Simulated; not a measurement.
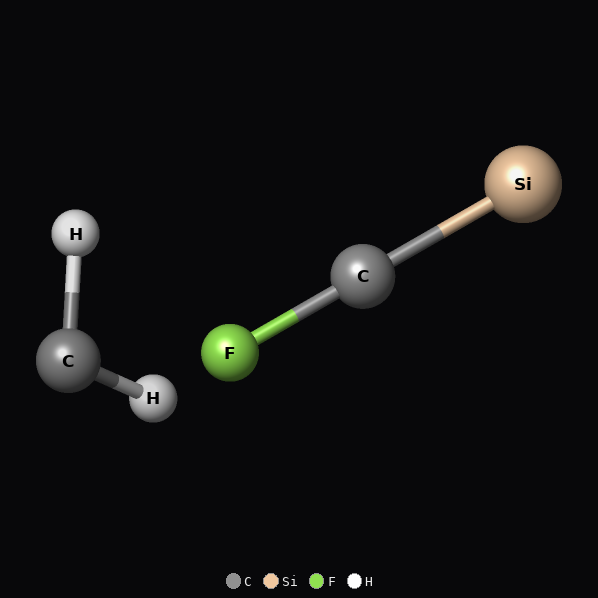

The species has charge −1 and is a spin singlet. The geometry was computed by an optimisation with PBE0-D4/def2-TZVPD. No frequency run is at hand to confirm it as a minimum. Level of theory: RKS PBE0-D4/def2-TZVPPD.

### Give the HOMO energy (Kohn–Sham orbital) at this level.

−1.04 eV.

Timing: the PBE0-D4/def2-TZVPPD run behind this (6 atoms in its input) took 3.1 s on 2 threads of Arm Neoverse V2. The host was shared, so the time is rough. The program was a development build.
